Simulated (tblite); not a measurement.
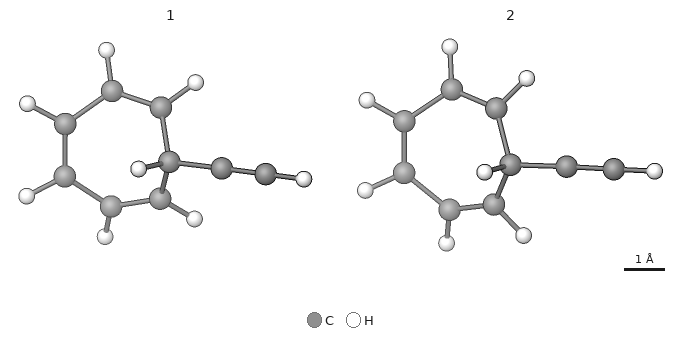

Two geometries of C₉H₈, drawn at one scale. One is the start of a relaxation, the other its converged end. A ball-and-stick model, seen at a tilt.

Level of theory: tblite, GFN2-xTB geometry optimisation, gas phase. 

**Which one is relaxed?**

Structure 1 is the relaxed one. The energy falls by 36.5 kJ/mol in 57 geometry steps. The largest move after the best rigid fit is that of an H atom, 0.68 Å. Largest moves by element: H 0.68 Å, C 0.40 Å. Among the contacts that change: C–C 1.480 → 1.435 Å, C–H 1.126 → 1.099 Å, C–C 1.477 → 1.503 Å, C–C 1.220 → 1.197 Å. Among the angles between lasting bonds that change: C–C–C 132.2° → 120.9°, C–C–C 130.2° → 120.8°, C–C–C 111.9° → 102.8°. Among other motions, torsion angles change about C–C by about 25°, C–C by about 25°. Cost: 0.29 s on 1 thread of Arm Neoverse V2, on a shared host.
